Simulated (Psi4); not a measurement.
Single-point calculation, with input and output: ZrHSCl$_{3}$

The run: single-point calculation of ZrHSCl$_{3}$. Method and program: wB97X-D/def2-SVPD, RKS, core potentials def2 (Psi4 1.11).

The geometry comes from this level: PBE0-D4/def2-TZVP.

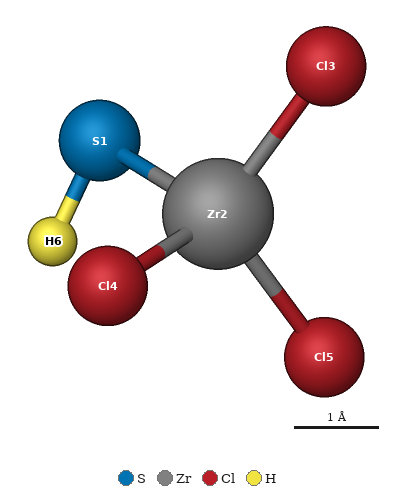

The structure as given in the input (ball-and-stick view, seen at a tilt; atoms are numbered from 1 in the order of the input). Sticks mark near contacts. Bond lengths as drawn: Cl–Zr 2.32 Å, H–S 1.35 Å and S–Zr 2.41 Å.

### Input (calc.in)
```
memory 1.6 GB

molecule mol {
  0 1
  S     -1.764400     0.868400    -0.029200
  Zr     0.503300     0.052400     0.049100
  Cl     1.829800     1.899000     0.490400
  Cl     0.662300    -1.565900     1.709100
  Cl     1.018400    -0.934900    -1.990300
  H     -2.207300    -0.382900    -0.275200
  symmetry c1
}

set globals {
  basis def2-SVPD
  scf_type df
  damping_percentage 30
}

energy("wb97x-d")
```

Run on 1 thread of Intel Xeon @ 2.90GHz (Ice Lake), 16 GiB of memory available, shared host.

Launched with:
```bash
psi4 -i calc.in -o calc.out -n 1
```

### What the program printed
```
Psi4 1.11 release

   => Loading Basis Set <=

    Name: DEF2-SVPD
    Role: ORBITAL
    Keyword: BASIS

    !!!  WARNING: ECP capability is in beta. Please check occupations closely.  !!!

   => WB97X-D: Empirical Dispersion <=

    Chai and Head-Gordon Dispersion Correction

        s6 =       1.000000

         ---------------------------------------------------------
                                   SCF
                              RKS Reference
                        1 Threads,   1525 MiB Core
         ---------------------------------------------------------

  ==> Geometry <==

    Molecular point group: c1
    Full point group: C1

    Geometry (in Angstrom), charge = 0, multiplicity = 1:

       Center              X                  Y                   Z               Mass
    ------------   -----------------  -----------------  -----------------  -----------------
         S           -2.244537600523     0.819910842613    -0.075377679075    31.972071174400
         ZR           0.023162399477     0.003910842613     0.002922320925    89.904697700000
         CL           1.349662399477     1.850510842613     0.444222320925    34.968852682000
         CL           0.182162399477    -1.614389157387     1.662922320925    34.968852682000
         CL           0.538262399477    -0.983389157387    -2.036477679075    34.968852682000
         H           -2.687437600523    -0.431389157387    -0.321377679075     1.007825032230

  Running in c1 symmetry.

  Rotational constants: A =      0.03428  B =      0.03304  C =      0.03271 [cm^-1]
  Rotational constants: A =   1027.70575  B =    990.51320  C =    980.56003 [MHz]
  Nuclear repulsion =  429.823415635808374

  Charge       = 0
  Multiplicity = 1
  Electrons    = 80
  Nalpha       = 40
  Nbeta        = 40

  ==> Algorithm <==

  SCF Algorithm Type is DF.
  DIIS enabled.
  MOM disabled.
  Fractional occupation disabled.
  Guess Type is SAD.
  Energy threshold   = 1.00e-06
  Density threshold  = 1.00e-06
  Integral threshold = 1.00e-12

  ==> Primary Basis <==

  Basis Set: DEF2-SVPD
    Blend: DEF2-SVPD
    Number of shells: 60
    Number of basis functions: 150
    Number of Cartesian functions: 163
    Spherical Harmonics?: true
    Max angular momentum: 3

  Core potential: DEF2-SVPD
    Number of shells: 4
    Number of ECP primitives: 14
    Number of ECP core electrons: 28
    Max angular momentum: 3

  ==> DFT Potential <==

   => LibXC <=

    Version 7.1.2

   => Composite Functional: WB97X-D <=

    wB97X-D Hyb-GGA Exchange-Correlation Functional

    Deriv               =              1
    GGA                 =           TRUE
    Meta                =          FALSE

    Exchange Hybrid     =           TRUE
    MP2 Hybrid          =          FALSE

   => Exchange-Correlation Functionals <=

    1.0000   wB97X-D range-separated functional

   => Exact (HF) Exchange <=

    0.7780            HF,LR [omega = 0.2000]
    0.2220               HF

   => LibXC Density Thresholds  <==

    XC_HYB_GGA_XC_WB97X_D:  1.00E-14

   => Molecular Quadrature <=

    Radial Scheme          =       TREUTLER
    Pruning Scheme         =           NONE
    Nuclear Scheme         =       TREUTLER

    Blocking Scheme        =         OCTREE
    BS radius alpha        =              1
    Pruning alpha          =              1
    Radial Points          =             75
    Spherical Points       =            302
    Total Points           =         130409
    Total Blocks           =           1109
    Max Points             =            256
    Max Functions          =            138
    Weights Tolerance      =       1.00E-15

   => Loading Basis Set <=

    Name: (DEF2-SVPD AUX)
    Role: JKFIT
    Keyword: DF_BASIS_SCF

  ==> Integral Setup <==

  DFHelper Memory: AOs need 0.393 GiB; user supplied 0.692 GiB.
  SCF_SUBTYPE=INCORE selected. In-core MEM_DF algorithm will be used.
  Using in-core AOs.

  ==> MemDFJK: Density-Fitted J/K Matrices <==

    J tasked:                   Yes
    K tasked:                   Yes
    wK tasked:                  Yes
    Omega:                2.000E-01
    Memory [MiB]:               708
    Algorithm:                 Core
    Schwarz Cutoff:           1E-12
    Mask sparsity (%):       3.2978
    Fitting Condition:        1E-10

   => Auxiliary Basis Set <=

  Basis Set: (DEF2-SVPD AUX)
    Blend: DEF2-UNIVERSAL-JKFIT
    Number of shells: 207
    Number of basis functions: 785
    Number of Cartesian functions: 1024
    Spherical Harmonics?: true
    Max angular momentum: 6

  Cached 100.0% of DFT collocation blocks in 0.425 [GiB].

  Minimum eigenvalue in the overlap matrix is 1.4833453762E-03.
  Reciprocal condition number of the overlap matrix is 2.0792423627E-04.
    Using symmetric orthogonalization.

  ==> Pre-Iterations <==

  SCF Guess: Superposition of Atomic Densities via on-the-fly atomic UHF (no occupation information).

   -------------------------
    Irrep   Nso     Nmo
   -------------------------
     A        150     150
   -------------------------
    Total     150     150
   -------------------------

  ==> Iterations <==

                           Total Energy        Delta E     RMS |[F,P]|

   @DF-RKS iter SAD: -1825.47068517713956   -1.82547e+03   0.00000e+00
   @DF-RKS iter   1: -1825.99229349369421   -5.21608e-01   3.80774e-03 ADIIS/DIIS
   @DF-RKS iter   2: -1825.93143695189860    6.08565e-02   4.77860e-03 ADIIS/DIIS/DAMP=30%
   @DF-RKS iter   3: -1825.77568822790386    1.55749e-01   7.28239e-04 ADIIS/DIIS/DAMP=30%
   @DF-RKS iter   4: -1825.85977140139426   -8.40832e-02   7.53336e-04 ADIIS/DIIS/DAMP=30%
   @DF-RKS iter   5: -1826.10718840327013   -2.47417e-01   2.24162e-04 ADIIS/DIIS/DAMP=30%
   @DF-RKS iter   6: -1826.13307299100734   -2.58846e-02   6.29771e-05 DIIS/DAMP=30%
   @DF-RKS iter   7: -1826.16989034594008   -3.68174e-02   1.55942e-05 DIIS/DAMP=30%
   @DF-RKS iter   8: -1826.19514624925637   -2.52559e-02   1.22515e-05 DIIS/DAMP=30%
   @DF-RKS iter   9: -1826.19628104201297   -1.13479e-03   6.68173e-06 DIIS/DAMP=30%
   @DF-RKS iter  10: -1826.19751756333130   -1.23652e-03   5.12411e-06 DIIS/DAMP=30%
   @DF-RKS iter  11: -1826.19778977148076   -2.72208e-04   2.98053e-06 DIIS/DAMP=30%
   @DF-RKS iter  12: -1826.19806249543035   -2.72724e-04   1.93990e-06 DIIS/DAMP=30%
   @DF-RKS iter  13: -1826.19813644051919   -7.39451e-05   1.14652e-06 DIIS/DAMP=30%
   @DF-RKS iter  14: -1826.19820967996998   -7.32395e-05   5.29499e-07 DIIS/DAMP=30%
   @DF-RKS iter  15: -1826.19825318835615   -4.35084e-05   1.90619e-07 DIIS/DAMP=30%
   @DF-RKS iter  16: -1826.19826078952065   -7.60116e-06   1.12210e-07 DIIS/DAMP=30%
   @DF-RKS iter  17: -1826.19825698002410    3.80950e-06   1.02447e-07 DIIS/DAMP=30%
   @DF-RKS iter  18: -1826.19825065119926    6.32882e-06   5.76383e-08 DIIS/DAMP=30%
   @DF-RKS iter  19: -1826.19825315439425   -2.50319e-06   3.66989e-08 DIIS/DAMP=30%
   @DF-RKS iter  20: -1826.19825181347824    1.34092e-06   1.95998e-08 DIIS/DAMP=30%
   @DF-RKS iter  21: -1826.19825159684547    2.16633e-07   1.14841e-08 DIIS/DAMP=30%
  Energy and wave function converged.

  ==> Post-Iterations <==

   Electrons on quadrature grid:
      Ntotal   =   80.0000231163 ; deviation = 2.312e-05

    Orbital Energies [Eh]
    ---------------------

    Doubly Occupied:

       1A   -101.707280     2A   -101.701842     3A   -101.701761
       4A    -89.037109     5A     -9.612249     6A     -9.606762
       7A     -9.606686     8A     -8.086180     9A     -7.361366
      10A     -7.359163    11A     -7.358886    12A     -7.355951
      13A     -7.355889    14A     -7.353579    15A     -7.353496
      16A     -7.353462    17A     -7.353376    18A     -6.039815
      19A     -6.035584    20A     -6.033483    21A     -2.317763
      22A     -1.445922    23A     -1.442784    24A     -1.439607
      25A     -0.930535    26A     -0.921147    27A     -0.919048
      28A     -0.835584    29A     -0.519605    30A     -0.490517
      31A     -0.482197    32A     -0.480680    33A     -0.461310
      34A     -0.460246    35A     -0.452032    36A     -0.439170
      37A     -0.436518    38A     -0.425168    39A     -0.415224
      40A     -0.374232

    Virtual:

      41A     -0.042945    42A     -0.033568    43A     -0.011486
      44A     -0.007161    45A     -0.003251    46A      0.027177
      47A      0.062129    48A      0.069301    49A      0.072314
      50A      0.097364    51A      0.116185    52A      0.121500
      53A      0.127970    54A      0.129713    55A      0.133065
      56A      0.140482    57A      0.165932    58A      0.170857
      59A      0.172314    60A      0.174457    61A      0.183532
      62A      0.193686    63A      0.201222    64A      0.215859
      65A      0.216569    66A      0.221496    67A      0.228415
      68A      0.228590    69A      0.239655    70A      0.263871
      71A      0.272530    72A      0.274109    73A      0.283632
      74A      0.284290    75A      0.290304    76A      0.291376
      77A      0.297517    78A      0.328831    79A      0.342364
      80A      0.353655    81A      0.360402    82A      0.376374
      83A      0.379661    84A      0.392430    85A      0.395859
      86A      0.399187    87A      0.399742    88A      0.411606
      89A      0.421742    90A      0.436412    91A      0.442323
      92A      0.445691    93A      0.461547    94A      0.464440
      95A      0.479394    96A      0.539585    97A      0.541420
      98A      0.560119    99A      0.632504   100A      0.654388
     101A      0.678179   102A      0.743975   103A      0.810760
     104A      0.847771   105A      0.851140   106A      0.876622
     107A      0.883871   108A      0.919040   109A      0.921026
     110A      0.935200   111A      0.939335   112A      0.952329
     113A      0.961455   114A      0.978702   115A      0.986793
     116A      1.004733   117A      1.034786   118A      1.036231
     119A      1.046262   120A      1.050151   121A      1.052606
     122A      1.053950   123A      1.074654   124A      1.080077
     125A      1.090242   126A      1.090959   127A      1.094968
     128A      1.120808   129A      1.165487   130A      1.181706
     131A      1.196568   132A      1.217854   133A      1.227160
     134A      1.240535   135A      1.268658   136A      1.282274
     137A      1.309503   138A      1.328227   139A      1.354704
     140A      1.380180   141A      1.400424   142A      1.421547
     143A      1.504780   144A      1.541729   145A      1.581554
     146A      1.691691   147A      1.763367   148A      1.843974
     149A      2.309718   150A     33.593770

    Final Occupation by Irrep:
              A
    DOCC [    40 ]
    NA   [    40 ]
    NB   [    40 ]

  @DF-RKS Final Energy: -1826.19825159684547

   => Energetics <=

    Nuclear Repulsion Energy =            429.8234156358083737
    One-Electron Energy =               -3391.7691229994302375
    Two-Electron Energy =                1220.5065959002183718
    DFT Exchange-Correlation Energy =     -84.7562064774313200
    Empirical Dispersion Energy =          -0.0029336560107951
    VV10 Nonlocal Energy =                  0.0000000000000000
    Total Energy =                      -1826.1982515968454663

Computation Completed

Properties will be evaluated at   0.000000,   0.000000,   0.000000 [a0]

Properties computed using the SCF density matrix

 Multipole Moments:

 ------------------------------------------------------------------------------------
     Multipole            Electronic (a.u.)      Nuclear  (a.u.)        Total (a.u.)
 ------------------------------------------------------------------------------------

 L = 1.  Multiply by 2.5417464519 to convert [e a0] to [Debye]
 Dipole X            :          5.6930790           -5.9159918           -0.2229128
 Dipole Y            :         -0.1924187            0.0577640           -0.1346546
 Dipole Z            :          0.5082594           -0.5499374           -0.0416780
 Magnitude           :                                                    0.2637405

 ------------------------------------------------------------------------------------

	total time  =         19 seconds =       0.32 minutes

    Psi4 run time: 0:00:19.90
```

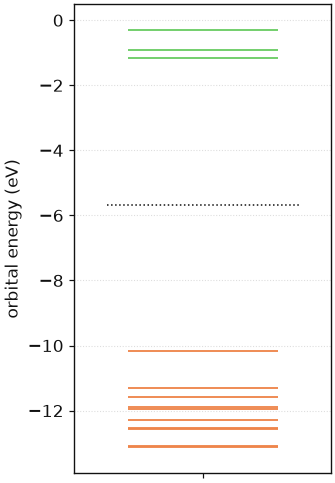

Orbital energies near the frontier; the dotted line parts filled from empty levels, and levels within 0.02 eV of each other stand side by side. Highest filled −10.18 eV, lowest empty −1.17 eV, 9.01 eV apart.

### Results in brief

| quantity | value |
| --- | --- |
| outcome | converged |
| total energy | −1826.198252 hartree |
| dispersion energy | −0.002934 hartree |
| basis functions | 150 |
| HOMO | −10.18 eV |
| LUMO | −1.17 eV |
| dipole moment | 0.67 D |
| wall time | 21 s |
| peak memory | 1.1 GiB |
